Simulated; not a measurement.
**K4Ir: a trial structure relaxed**

Aim: relax a trial structure of K4Ir and see where it ends.

Program: an electronic-structure code. Level of theory: DFT PBE, scalar-relativistic, plane waves, PAW. These are calculated values, not measurements.

## (1) The starting structure

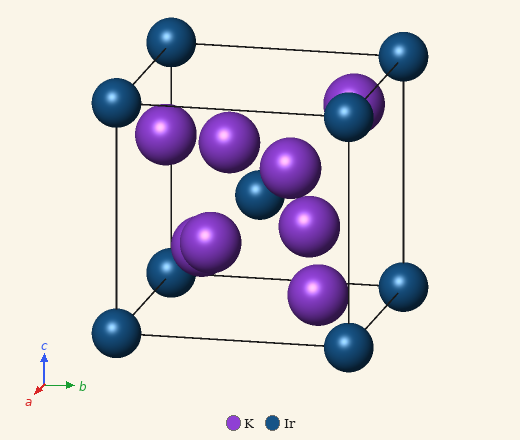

The starting structure, seen slightly off an axis (potassium purple, iridium blue). Atoms on the faces are drawn again on the opposite ones. The cell drawn here is the conventional one.

Coordinates:

```cif
data_structure
_symmetry_space_group_name_H-M 'P 1'
_symmetry_Int_Tables_number 1
_cell_length_a 6.4322
_cell_length_b 6.4322
_cell_length_c 6.4322
_cell_angle_alpha 109.471
_cell_angle_beta 109.471
_cell_angle_gamma 109.471
_cell_volume 204.86
loop_
_atom_site_label
_atom_site_type_symbol
_atom_site_fract_x
_atom_site_fract_y
_atom_site_fract_z
_atom_site_occupancy
K1 K 0.34400 0.34400 0.34400 1
K2 K 0.65600 0.00000 0.00000 1
K3 K 0.00000 0.00000 0.65600 1
K4 K 0.00000 0.65600 0.00000 1
Ir1 Ir 0.00000 0.00000 0.00000 1
```

The cell is invented: species swapped into a database cell of SiF4 (I-43m, No. 217), with Ir on the Si sites and K on the F sites. The dimensions are guesses.

## (2) Probe: one point on a coarse mesh

Contents of input.yaml:

```yaml
crystal:
  lattice:
    - [-3.71364417, 3.71364417, 3.71364417]
    - [3.71364417, -3.71364417, 3.71364417]
    - [3.71364417, 3.71364417, -3.71364417]
  atoms:
    - { symbol: K, position: [0.34400001, 0.34400001, 0.34400001] }
    - { symbol: K, position: [0.65599999, 0.0, 0.0] }
    - { symbol: K, position: [0.0, 0.0, 0.65599999] }
    - { symbol: K, position: [0.0, 0.65599999, 0.0] }
    - { symbol: Ir, position: [0.0, 0.0, 0.0] }
basis:
  ecutwfc: 420
kpoints:
  mp_grid: { grid: [4, 4, 4] }
hamiltonian:
  xc: pbe
scf:
  occupations: { method: gaussian, width: 0.1 }
  lower_state_search: "off"
output:
  forces: true
  stress: true
  eigenvalues: true
```

Launch:

```bash
$ dft run input.yaml --threads 1 --pin off --max-ram 2048MiB --backend cpu --events-out ev --progress --plain --runs-dir out
```

Output (excerpt; [...] marks lines left out):

```text
[...]
SCF converged after 10 iterations
Free energy (F): -18078.109778 eV
[...]
E sigma→0 (E₀):  -18078.097053 eV
Entropy (-TS):   -0.025451 eV (-5.090 meV/atom)
Fermi energy:    5.036994 eV
[...]
--- Forces (eV/Å), atoms counted from 1 ---
  atom   1  K      2.90108715     2.90108715     2.90108715
  atom   2  K      2.90108715    -2.90108715    -2.90108715
  atom   3  K     -2.90108715    -2.90108715     2.90108715
  atom   4  K     -2.90108715     2.90108715    -2.90108715
  atom   5  Ir    -0.00000000    -0.00000000     0.00000000
[...]
--- Stress (GPa, compression-positive) ---
       12.446412      -0.000000      -0.000000
        0.000000      12.446412      -0.000000
       -0.000000      -0.000000      12.446412
  P = ⅓ Tr σ = 12.4464 GPa (124.464 kbar)
--- Band table (eV; the first three rows and the last of 8) ---
[...]
```

It took 4.1 s on 1 thread of Arm Neoverse V2, shared host; peak memory 0.37 GiB.

The probe gives pressure 12.4 GPa, largest force 5.02 eV/Å, gap on this mesh none (metal). A guess like this is first relaxed loosely on the coarse mesh.

## (3) Rough relaxation on the coarse mesh

Edit input.yaml of step 2 so:

```diff
@@ -24 +24,6 @@
   eigenvalues: true
+relax:
+  adjacent_minimum: "off"
+  f_tol: 0.04
+  max_steps: 70
+  cell: { stress_tol: 0.4 }
```

Launch:

```bash
$ dft run input.yaml --threads 1 --pin off --max-ram 2048MiB --backend cpu --events-out ev --progress --plain --runs-dir out
```

Output:

```text
Warning: RAYON_NUM_THREADS=1 ignored (pool sized by the plan → 1); use --threads N
Engine: dft, aarch64-unknown-linux-gnu
Pseudopotentials: kind: paw
Pseudopotential: K, paw, valence charge 9, recommended cutoff 420 eV (normal), K.paw
Pseudopotential: Ir, paw, valence charge 17, recommended cutoff 420 eV (normal), Ir.paw
Functional definition: PBE
  parameter kappa = 0.804
  parameter beta = 0.06672455060314922
  exchange = pbe_x(kappa = kappa, mu = beta*pi^2/3)
  correlation = pbe_c(beta = beta)
Crystal: 5 atoms, lattice volume = 204.862 Å³
Basis set: ecut = 420 eV, 4093 PW (Γ), exchange–correlation on 90×90×90 points (8 copies of the dense FFT grid, shifted against one another)
Bands: 32, of which v1, the nominal top of the filled ones, is band 27 counted from 1 (26 counted from 0)
Symmetry: 24 space group operations
Space group: I-43m (ITA 217), of the structure as read, at distance tolerance 5.9e-5 Å
k-points: 8 of 64 (time reversal used)
Non-local potential: K, projectors of the file, l = 0: 3, l = 1: 2, l = 2: 2
Non-local potential: Ir, projectors of the file, l = 0: 3, l = 1: 2, l = 2: 2, l = 3: 1
PAW form: soft (Blöchl's): semilocal exchange-correlation on the pseudo side does not see the compensation charge
PAW one-centre angular grid: K, 110 points (default); XC on 64 Gauss nodes
PAW one-centre angular grid: Ir, 590 points (default); XC on 64 Gauss nodes
Initial density: superposition of atomic densities (neutral atoms: chi_scale 0, normalization atom), corrected by the library's trained network
Initial wavefunctions: pseudopotential atomic-orbital guess
Functional: x = pbe(κ = 0.804, μ = 0.2195149727645171), c = pbe(β = 0.06672455060314922)
SCF iter   1: F=—  HF=-18078.442343 eV  |F-HF|=—  |Δ(HF+E_count)|=         —  Δρ=2.16e-2  dr2=2.48e0  ethr=1.77e-3  ⟨swp⟩=7.6  Hψ=1174  notcnv=0
preconditioner: auto → LDOS  [metal: Δε(μ)=0.023 eV  Ē_g=12.248 eV  σ=0.100 eV  W_gap=0.13  n_scr=42 (ndim 8)  ℏωp=15.8 eV  f_vac=0.049  D(μ)=5.11/eV (n_scr^D=42)  β→1.0]
SCF iter   2: F=—  HF=-18078.375414 eV  |F-HF|=—  |Δ(HF+E_count)|=   6.69e-2  Δρ=2.34e-2  dr2=1.31e0  ethr=1.77e-3  ⟨swp⟩=3.2  Hψ=585  notcnv=0  defer=6
SCF iter   3: F=—  HF=-18078.112179 eV  |F-HF|=—  |Δ(HF+E_count)|=   2.63e-1  Δρ=4.20e-3  dr2=2.69e-2  ethr=1.77e-3  ⟨swp⟩=2.0  Hψ=426  notcnv=0  defer=7
SCF iter   4: F=—  HF=-18078.111032 eV  |F-HF|=—  |Δ(HF+E_count)|=   1.15e-3  Δρ=1.12e-3  dr2=8.09e-3  ethr=5.08e-5  ⟨swp⟩=3.0  Hψ=474  notcnv=0  defer=7
SCF iter   5: F=—  HF=-18078.109774 eV  |F-HF|=—  |Δ(HF+E_count)|=   1.26e-3  Δρ=4.60e-4  dr2=1.03e-3  ethr=1.53e-5  ⟨swp⟩=2.5  Hψ=392  notcnv=0  defer=7
SCF iter   6: F=—  HF=-18078.109617 eV  |F-HF|=—  |Δ(HF+E_count)|=   1.56e-4  Δρ=1.37e-4  dr2=7.09e-5  ethr=1.95e-6  ⟨swp⟩=2.0  Hψ=327  notcnv=0  defer=7
SCF iter   7: F=—  HF=-18078.109775 eV  |F-HF|=—  |Δ(HF+E_count)|=   1.58e-4  Δρ=4.34e-5  dr2=7.21e-6  ethr=1.34e-7  ⟨swp⟩=2.0  Hψ=391  notcnv=0  defer=7
SCF iter   8: F=—  HF=-18078.109778 eV  |F-HF|=—  |Δ(HF+E_count)|=   2.94e-6  Δρ=1.60e-5  dr2=6.54e-7  ethr=1.36e-8  ⟨swp⟩=2.0  Hψ=399  notcnv=0  defer=7
SCF iter   9: F=—  HF=-18078.109778 eV  |F-HF|=—  |Δ(HF+E_count)|=   1.94e-8  Δρ=5.08e-6  dr2=1.08e-7  ethr=1.89e-10  ⟨swp⟩=9.6  Hψ=1110  notcnv=0
SCF iter  10: F=-18078.109778 eV  HF=-18078.109778 eV  |F-HF|=1.04e-9  |Δ(HF+E_count)|=   1.82e-8  Δρ=5.29e-7  dr2=5.06e-10  ethr=1.89e-10  ⟨swp⟩=4.1  Hψ=786  notcnv=0
SCF 1 converged in 10 iterations: F = -18078.109778 eV  dr2 = 5.06e-10
relax step   1: F+E_penalty+E_count = -18078.10977840 eV  Δ(F+E_penalty+E_count) = +0.000e0 eV  max|allowed force component| = 2.901e0 eV/Å  Δτ_max = 0.0000 Å  P = +12.446 GPa  Ω = 204.862 Å³  (10 SCF iters, dr2 threshold 1.00e-7 eV, accepted)
Crystal: 5 atoms, lattice volume = 217.094 Å³
Basis set: ecut = 420 eV, 4213 PW (Γ), exchange–correlation on 90×90×90 points (8 copies of the dense FFT grid, shifted against one another)
Initial density: handed on by an earlier stage of this run
Initial wavefunctions: those handed on with the density
iter 1 solved again at ethr=1.91e-3 eV; its pass at ethr=3.10e-3 eV (dr2=1.01e0 eV) is discarded
SCF iter   1: F=—  HF=-18081.507698 eV  |F-HF|=—  |Δ(HF+E_count)|=         —  Δρ=1.51e-2  dr2=1.03e0  ethr=1.91e-3  ⟨swp⟩=1.0  Hψ=1336  notcnv=0
preconditioner: auto → LDOS  [insulator: Δε(μ)=0.202 eV  Ē_g=11.680 eV  σ=0.100 eV  W_gap=0.67  n_scr=42 (ndim 8)  ℏωp=15.3 eV  f_vac=0.026  D(μ)=5.31/eV (n_scr^D=42)  ε∞_Penn≈2.7  β→1.0]
SCF iter   2: F=—  HF=-18081.420885 eV  |F-HF|=—  |Δ(HF+E_count)|=   8.68e-2  Δρ=8.87e-3  dr2=1.52e-1  ethr=1.91e-3  ⟨swp⟩=2.5  Hψ=407  notcnv=0
SCF iter   3: F=—  HF=-18081.392205 eV  |F-HF|=—  |Δ(HF+E_count)|=   2.87e-2  Δρ=1.82e-3  dr2=1.68e-2  ethr=2.87e-4  ⟨swp⟩=2.0  Hψ=545  notcnv=0  defer=5
SCF iter   4: F=—  HF=-18081.391063 eV  |F-HF|=—  |Δ(HF+E_count)|=   1.14e-3  Δρ=5.21e-4  dr2=1.95e-3  ethr=3.16e-5  ⟨swp⟩=1.8  Hψ=283  notcnv=0  defer=7
SCF iter   5: F=—  HF=-18081.390871 eV  |F-HF|=—  |Δ(HF+E_count)|=   1.92e-4  Δρ=1.36e-4  dr2=1.27e-4  ethr=3.67e-6  ⟨swp⟩=2.0  Hψ=285  notcnv=0  defer=7
SCF iter   6: F=—  HF=-18081.390979 eV  |F-HF|=—  |Δ(HF+E_count)|=   1.08e-4  Δρ=6.58e-5  dr2=1.33e-5  ethr=2.40e-7  ⟨swp⟩=2.4  Hψ=400  notcnv=0  defer=7
SCF iter   7: F=—  HF=-18081.390979 eV  |F-HF|=—  |Δ(HF+E_count)|=   7.08e-7  Δρ=1.34e-5  dr2=5.09e-7  ethr=2.52e-8  ⟨swp⟩=2.0  Hψ=396  notcnv=0  defer=7
SCF iter   8: F=-18081.390980 eV  HF=-18081.390980 eV  |F-HF|=9.36e-8  |Δ(HF+E_count)|=   5.42e-7  Δρ=8.96e-6  dr2=1.57e-7  ethr=9.43e-10  ⟨swp⟩=9.0  Hψ=1082  notcnv=0
SCF 2 converged in 8 iterations: F = -18081.390980 eV  dr2 = 1.57e-7
relax step   2: F+E_penalty+E_count = -18081.39097973 eV  Δ(F+E_penalty+E_count) = -3.281e0 eV  max|allowed force component| = 1.185e0 eV/Å  Δτ_max = 0.1962 Å  P = +5.504 GPa  Ω = 217.094 Å³  energy of the carried Pulay correction = -5.481e-4 eV  (8 SCF iters, dr2 threshold 5.00e-7 eV, accepted)
Crystal: 5 atoms, lattice volume = 248.786 Å³
Basis set: ecut = 420 eV, 4897 PW (Γ), exchange–correlation on 90×90×90 points (8 copies of the dense FFT grid, shifted against one another)
iter 1 solved again at ethr=1.06e-3 eV; its pass at ethr=3.10e-3 eV (dr2=5.60e-1 eV) is discarded
SCF iter   1: F=—  HF=-18082.577126 eV  |F-HF|=—  |Δ(HF+E_count)|=         —  Δρ=7.91e-3  dr2=5.33e-1  ethr=1.06e-3  ⟨swp⟩=1.0  Hψ=1250  notcnv=0
preconditioner: auto → LDOS  [insulator: Δε(μ)=0.178 eV  Ē_g=11.431 eV  σ=0.100 eV  W_gap=0.55  n_scr=42 (ndim 8)  ℏωp=14.3 eV  f_vac=0.264  D(μ)=5.19/eV (n_scr^D=42)  ε∞_Penn≈2.6  β→1.0]
SCF iter   2: F=—  HF=-18082.533801 eV  |F-HF|=—  |Δ(HF+E_count)|=   4.33e-2  Δρ=2.47e-3  dr2=2.93e-2  ethr=1.01e-3  ⟨swp⟩=1.2  Hψ=260  notcnv=0
SCF iter   3: F=—  HF=-18082.535439 eV  |F-HF|=—  |Δ(HF+E_count)|=   1.64e-3  Δρ=1.74e-3  dr2=1.73e-2  ethr=5.54e-5  ⟨swp⟩=2.1  Hψ=411  notcnv=0
SCF iter   4: F=—  HF=-18082.533805 eV  |F-HF|=—  |Δ(HF+E_count)|=   1.63e-3  Δρ=4.18e-4  dr2=8.06e-4  ethr=3.26e-5  ⟨swp⟩=2.5  Hψ=406  notcnv=0
SCF iter   5: F=—  HF=-18082.533917 eV  |F-HF|=—  |Δ(HF+E_count)|=   1.11e-4  Δρ=1.94e-4  dr2=1.18e-4  ethr=1.52e-6  ⟨swp⟩=2.0  Hψ=403  notcnv=0
SCF iter   6: F=—  HF=-18082.534076 eV  |F-HF|=—  |Δ(HF+E_count)|=   1.60e-4  Δρ=5.33e-5  dr2=5.90e-6  ethr=2.22e-7  ⟨swp⟩=2.0  Hψ=403  notcnv=0
SCF iter   7: F=-18082.534081 eV  HF=-18082.534081 eV  |F-HF|=9.97e-8  |Δ(HF+E_count)|=   4.27e-6  Δρ=9.64e-6  dr2=3.79e-7  ethr=9.43e-10  ⟨swp⟩=5.0  Hψ=1357  notcnv=0
SCF 3 converged in 7 iterations: F = -18082.534081 eV  dr2 = 3.79e-7
relax step   3: F+E_penalty+E_count = -18082.53408058 eV  Δ(F+E_penalty+E_count) = -1.143e0 eV  max|allowed force component| = 5.644e-1 eV/Å  Δτ_max = 0.0724 Å  P = +2.010 GPa  Ω = 248.786 Å³  energy of the carried Pulay correction = -1.831e-3 eV  (7 SCF iters, dr2 threshold 5.00e-7 eV, accepted)
[... 12 lines left out ...]
relax step   4: F+E_penalty+E_count = -18083.11420357 eV  Δ(F+E_penalty+E_count) = -5.801e-1 eV  max|allowed force component| = 1.887e-1 eV/Å  Δτ_max = 0.2000 Å  P = +0.237 GPa  Ω = 258.112 Å³  energy of the carried Pulay correction = -2.176e-3 eV  (8 SCF iters, dr2 threshold 5.00e-7 eV, accepted)
[... 12 lines left out ...]
relax step   5: F+E_penalty+E_count = -18083.28168587 eV  Δ(F+E_penalty+E_count) = -1.675e-1 eV  max|allowed force component| = 1.110e-1 eV/Å  Δτ_max = 0.1690 Å  P = +0.147 GPa  Ω = 242.625 Å³  energy of the carried Pulay correction = -1.596e-3 eV  (8 SCF iters, dr2 threshold 5.00e-7 eV, accepted)
[... 11 lines left out ...]
relax step   6: F+E_penalty+E_count = -18083.38432391 eV  Δ(F+E_penalty+E_count) = -1.026e-1 eV  max|allowed force component| = 3.901e-2 eV/Å  Δτ_max = 0.2000 Å  P = -0.040 GPa  Ω = 235.930 Å³  energy of the carried Pulay correction = -1.333e-3 eV  (7 SCF iters, dr2 threshold 5.00e-7 eV, accepted)
[... 14 lines left out ...]
relax step   7: F+E_penalty+E_count = -18083.40538080 eV  Δ(F+E_penalty+E_count) = -2.106e-2 eV  max|allowed force component| = 1.028e-2 eV/Å  Δτ_max = 0.1261 Å  P = +0.152 GPa  Ω = 228.767 Å³  energy of the carried Pulay correction = -1.042e-3 eV  (9 SCF iters, accepted)
Initial wavefunctions: pseudopotential atomic-orbital guess (no wavefunctions were taken with the density)
iter 1 solved again at ethr=8.28e-7 eV; its pass at ethr=3.10e-3 eV (dr2=4.39e-4 eV) is discarded
SCF iter   1: F=—  HF=-18083.404147 eV  |F-HF|=—  |Δ(HF+E_count)|=         —  Δρ=1.91e-4  dr2=1.71e-5  ethr=8.28e-7  ⟨swp⟩=3.0  Hψ=1808  notcnv=0
preconditioner: auto → Kerker (q_TF=auto, 2.138 Å⁻¹)  [metal: Δε(μ)=0.069 eV  Ē_g=11.568 eV  σ=0.100 eV  W_gap=0.36  n_scr=42 (ndim 8)  ℏωp=14.9 eV  f_vac=0.000  D(μ)=8.99/eV (n_scr^D=78)]
SCF iter   2: F=—  HF=-18083.405569 eV  |F-HF|=—  |Δ(HF+E_count)|=   1.42e-3  Δρ=9.43e-5  dr2=1.50e-6  ethr=3.22e-8  ⟨swp⟩=1.4  Hψ=262  notcnv=0
SCF iter   3: F=—  HF=-18083.405820 eV  |F-HF|=—  |Δ(HF+E_count)|=   2.51e-4  Δρ=4.17e-5  dr2=1.75e-6  ethr=2.83e-9  ⟨swp⟩=1.4  Hψ=259  notcnv=0
SCF iter   4: F=—  HF=-18083.405903 eV  |F-HF|=—  |Δ(HF+E_count)|=   8.37e-5  Δρ=2.84e-6  dr2=6.17e-8  ethr=2.83e-9  ⟨swp⟩=1.0  Hψ=256  notcnv=0
iter 5 did not close the SCF: its close was put off for the readings that it lacked (scf_convergence_deferred on its scf_iter line)
SCF iter   5: F=-18083.405903 eV  HF=-18083.405903 eV  |F-HF|=1.13e-10  |Δ(HF+E_count)|=   2.07e-8  Δρ=6.69e-7  dr2=9.43e-10  ethr=1.16e-10  ⟨swp⟩=1.2  Hψ=264  notcnv=0
SCF iter   6: F=-18083.405903 eV  HF=-18083.405903 eV  |F-HF|=1.06e-10  |Δ(HF+E_count)|=  3.93e-10  Δρ=2.61e-7  dr2=2.84e-10  ethr=1.78e-12  ⟨swp⟩=2.5  Hψ=837  notcnv=0
SCF 8 converged in 6 iterations: F = -18083.405903 eV  dr2 = 2.84e-10
relax step   8: F+E_penalty+E_count = -18083.40590337 eV  Δ(F+E_penalty+E_count) = -5.226e-4 eV  max|allowed force component| = 1.029e-2 eV/Å  Δτ_max = 0.0000 Å  P = +0.150 GPa  Ω = 228.767 Å³  stress off target by 1.50e-1 GPa  SCF on the basis re-selected at this cell (its energy is not comparable with the rows above)  (6 SCF iters)
basis re-selected at this cell: Δ(F+E_penalty+E_count) = -5.226e-4 eV, ΔP = -0.002 GPa vs the last step (what re-selecting the basis moved, of the pressure what is left beyond the Pulay correction that the steps carried, after the strain that the cell walked since its last selection, with what the two solves' SCF thresholds leave and, on support functions, any second-order correction that the steps lacked; it is no measure of the basis error at this ecutwfc). This SCF's stress stands 1.50e-1 GPa from its target on what of the cell is left free (relax.cell.stress_tol is 4.00e-1 GPa) and its largest allowed force component is 1.03e-2 eV/Å (relax.f_tol is 4.00e-2 eV/Å): within both
SCF converged after 6 iterations
Free energy (F): -18083.405903 eV
Harris-Foulkes:  -18083.405903 eV  (|F-HF|=1.06e-10)
Internal energy: -18083.360835 eV  (E = F + TS)
E sigma→0 (E₀):  -18083.383369 eV
Entropy (-TS):   -0.045069 eV (-9.014 meV/atom)
Fermi energy:    3.848201 eV
--- Per-component energies (eV) ---
  E_band       = -864.305030
  E_kinetic    = 1639.248499
  E_local      = -5744.154908  (includes V_loc(G=0)·N_el)
  E_nonlocal   = 128.764997
  E_hartree    = 2207.477031
  E_xc         = -804.074163
  E_vxc        = -953.358260  (∫ρ·V_xc dr)
  E_paw        = -12352.216450  (= ΣΔE_a)
  E_vpaw       = -349.758767  (= ΣTr[D̂ρ^β])
  E_aug_tail   = 0.000055  (compensation charges beyond the density's cutoff)
  E_ewald      = -3158.405895
  E_smearing   = -0.045069  (= −TS)
  E_closure    = -0.000000  (closes the sum)
  Σ components = -18083.405903   (vs F -18083.405903, Δ=0.00e0)
--- Forces (eV/Å), atoms counted from 1 ---
  atom   1  K      0.01028511     0.01028511     0.01028511
  atom   2  K      0.01028511    -0.01028511    -0.01028511
  atom   3  K     -0.01028511    -0.01028511     0.01028511
  atom   4  K     -0.01028511     0.01028511    -0.01028511
  atom   5  Ir    -0.00000000    -0.00000000     0.00000000
  max |Σ_I F_I| component: 4.63e-18 eV/Å
--- Stress (GPa, compression-positive) ---
        0.149908      -0.000000      -0.000000
       -0.000000       0.149908      -0.000000
        0.000000      -0.000000       0.149908
  P = ⅓ Tr σ = 0.1499 GPa (1.499 kbar)
--- Band table (eV; the first three rows and the last of 8) ---
  k-point 0: bands = ["-85.6843", "-42.6254", "-42.6254", "-42.6254", "-27.3882", "-27.3534", "-27.3534", "-27.3534", "-11.0576", "-11.0576", "-11.0576", "-10.9742", "-10.9742", "-10.9742", "-10.8068", "-10.8068", "-10.7400", "-10.7400", "-10.7400", "-10.6078", "1.0992", "3.3885", "3.3885", "3.4328", "3.4328", "3.4328", "3.9808", "5.7848", "5.7848", "6.8247", "6.8247", "6.8247"]
  k-point 1: bands = ["-85.6843", "-42.6254", "-42.6254", "-42.6254", "-27.3830", "-27.3584", "-27.3535", "-27.3534", "-11.0473", "-11.0454", "-11.0203", "-10.9715", "-10.9671", "-10.9433", "-10.8428", "-10.8239", "-10.7701", "-10.7609", "-10.7277", "-10.6352", "1.4248", "3.4289", "3.4486", "3.4727", "3.4744", "3.5763", "3.9010", "5.3231", "5.4707", "6.1701", "6.6491", "6.6984"]
  k-point 2: bands = ["-85.6843", "-42.6254", "-42.6254", "-42.6254", "-27.3707", "-27.3704", "-27.3536", "-27.3534", "-11.0370", "-11.0344", "-10.9637", "-10.9547", "-10.9347", "-10.9270", "-10.8782", "-10.8743", "-10.8052", "-10.7861", "-10.6907", "-10.6883", "1.9143", "3.3710", "3.4642", "3.4709", "3.5746", "3.6694", "3.7554", "4.9367", "5.2183", "5.7041", "6.3536", "6.9895"]
  k-point 7: bands = ["-85.6843", "-42.6254", "-42.6254", "-42.6254", "-27.3702", "-27.3702", "-27.3702", "-27.3368", "-11.0951", "-11.0951", "-10.9908", "-10.9908", "-10.9908", "-10.9222", "-10.8271", "-10.8271", "-10.8271", "-10.6718", "-10.6718", "-10.6718", "2.5964", "3.4661", "3.4661", "3.7915", "3.7915", "3.7915", "4.4304", "4.4304", "4.4304", "5.2463", "5.2463", "6.5567"]
--- Relaxed structure (7 steps of the walk, 7 accepted, 1 SCFs on fresh bases) ---
  F+E_penalty+E_count = -18083.40590337 eV   max|allowed force component| = 1.029e-2 eV/Å   (the final SCF, on the basis selected at the relaxed cell)
  cell:  # Å, volume = 228.7669 Å³
    - [-3.8528111350298317, 3.8528111350298317, 3.8528111350298317]
    - [3.8528111350298317, -3.8528111350298317, 3.8528111350298317]
    - [3.8528111350298317, 3.8528111350298317, -3.8528111350298317]
  atoms:
    - { symbol: K, position: [0.4938298662228739, 0.4938298662228739, 0.4938298662228739] }
    - { symbol: K, position: [0.5061701337771262, 0.0, 0.0] }
    - { symbol: K, position: [0.0, 0.0, 0.5061701337771262] }
    - { symbol: K, position: [0.0, 0.5061701337771262, 0.0] }
    - { symbol: Ir, position: [-1.1210918848868439e-18, -2.4290324172548295e-18, -9.342432374057048e-19] }
```

It took 30 s on 1 thread of Arm Neoverse V2, shared host; peak memory 0.4 GiB.

Relaxation path:

| step | energy from step 1 (eV/cell) | largest force component (eV/Å) | pressure (GPa) | volume (Å³) |
| --- | --- | --- | --- | --- |
| 1 | 0.0000 | 2.9011 | 12.45 | 204.86 |
| 2 | -3.2812 | 1.1853 | 5.50 | 217.09 |
| 3 | -4.4243 | 0.5644 | 2.01 | 248.79 |
| 4 | -5.0044 | 0.1887 | 0.24 | 258.11 |
| 5 | -5.1719 | 0.1110 | 0.15 | 242.63 |
| 6 | -5.2745 | 0.0390 | -0.04 | 235.93 |
| 7 | -5.2956 | 0.0103 | 0.15 | 228.77 |
| 8 | -5.2961 | 0.0103 | 0.15 | 228.77 |

Step 1 is the start. Step 8 repeats the geometry before it on a plane-wave basis chosen anew for that cell, so its energy need not be comparable with the rows above.

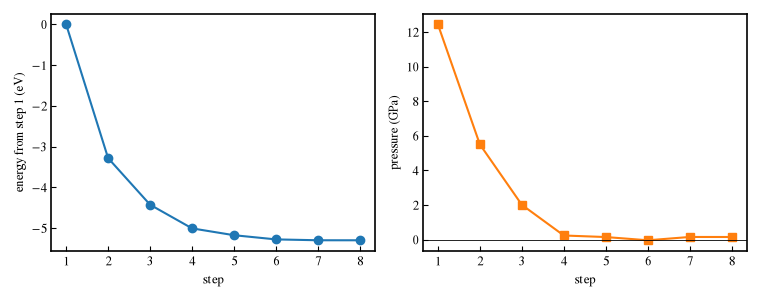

Energy and pressure along the relaxation.

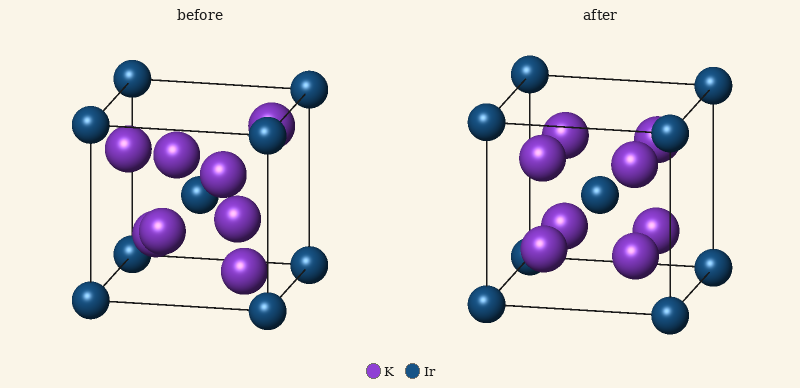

Before and after, at one scale.

Lengths and angles in the start's conventional setting:

|  | before | after | change |
| --- | --- | --- | --- |
| a (Å) | 7.427 | 7.706 | +3.7 % |
| b (Å) | 7.427 | 7.706 | +3.7 % |
| c (Å) | 7.427 | 7.706 | +3.7 % |
| volume (Å³/atom) | 40.97 | 45.75 | +11.7 % |
| shortest distance (Å) | 2.213 | 3.295 | +48.9 % |
| space group (0.01 Å) | I-43m | I-43m | same |

Forces and stress were held to the start's 24 operations: a distortion of lower symmetry was not tested.

(Part 1 of 2 ends here.)
